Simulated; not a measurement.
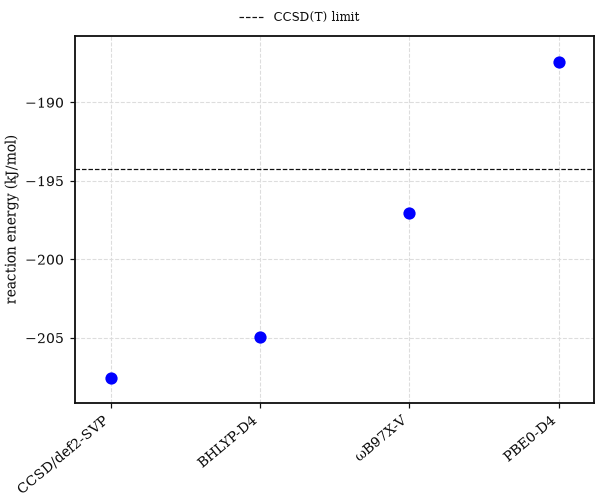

Electronic reaction energy of C₂H₈AlNO (C[CH2][Al]([NH2])[OH]) + HF (F) → AlNH₃OF ([NH2][Al]([OH])[F]) + C₂H₆ (CC) (SMILES in brackets) at several levels (functionals in def2-TZVPP unless a basis is named), isolated molecules at PBE0-D4 triple-zeta geometries, minima by their frequencies, no zero-point or thermal terms. The line is frozen-core CCSD(T) at the basis limit (MP2 extrapolated from triple and quadruple zeta, plus CCSD(T) less MP2 in a smaller set). The distance of CCSD/def2-SVP to the limit includes basis error.

What do zero-point energy and temperature add?

Zero-point change 8.2 kJ/mol; at 298.15 K and 1 bar the CCSD(T) limit plus thermal terms gives an enthalpy of reaction of −189.7 and a free energy of −188.9 kJ/mol (harmonic PBE0-D4 modes, ideal gas).

Give the values.

| level | kJ/mol | less CCSD(T) limit |
| --- | --- | --- |
| CCSD/def2-SVP | −207.5 | −13.3 |
| BHLYP-D4 | −204.9 | −10.7 |
| ωB97X-V | −197.1 | −2.8 |
| PBE0-D4 | −187.4 | 6.8 |
| CCSD(T) limit | −194.2 | 0.0 |

Caveats: one conformer of each flexible molecule.
